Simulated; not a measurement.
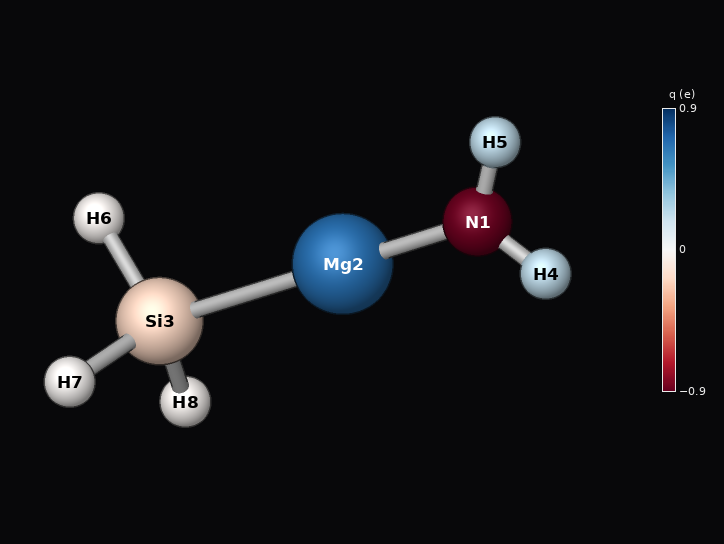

Atoms are coloured by their Mulliken charges. The geometry was computed by an optimisation with PBE0-D4/def2-TZVP. No frequency run is at hand to confirm it as a minimum. Properties computed with RKS PBE0-D4/def2-TZVP.

List the Mulliken charges.

| atom | value (e) |
| --- | --- |
| N1 | −0.88 |
| Mg2 | 0.68 |
| Si3 | −0.19 |
| H4 | 0.23 |
| H5 | 0.23 |
| H6 | −0.02 |
| H7 | −0.02 |
| H8 | −0.02 |

Mulliken values depend strongly on the basis set and can even reverse the polarity of a bond.

Timing: a run of the PBE0-D4/def2-TZVP relaxation behind this (8 atoms in its input) took 22 s (wall time) on 2 threads of Arm Neoverse V2. The host was shared, and the program was a development build.
